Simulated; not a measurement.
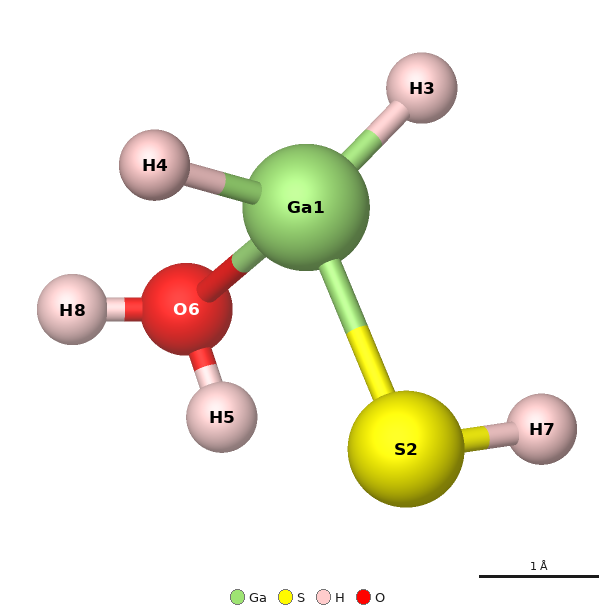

Numbered structure. The geometry was computed by an optimisation with PBE0-D4/def2-TZVP.

Give these bond angles: S2–Ga1–H3, S2–Ga1–H4, S2–Ga1–O6, H3–Ga1–H4, H3–Ga1–O6, H4–Ga1–O6, Ga1–S2–H7, Ga1–O6–H5, Ga1–O6–H8, H5–O6–H8.

| angle | degrees |
| --- | --- |
| S2–Ga1–H3 | 116.4 |
| S2–Ga1–H4 | 113.1 |
| S2–Ga1–O6 | 89.6 |
| H3–Ga1–H4 | 126.6 |
| H3–Ga1–O6 | 101.3 |
| H4–Ga1–O6 | 97.7 |
| Ga1–S2–H7 | 95.3 |
| Ga1–O6–H5 | 95.2 |
| Ga1–O6–H8 | 113.4 |
| H5–O6–H8 | 107.0 |

Time and hardware: the PBE0-D4/def2-TZVP run behind this (8 atoms in its input) took 2 min of wall time on 4 threads of Intel Xeon at 2.5 GHz. The host was shared, and the program was a development build.
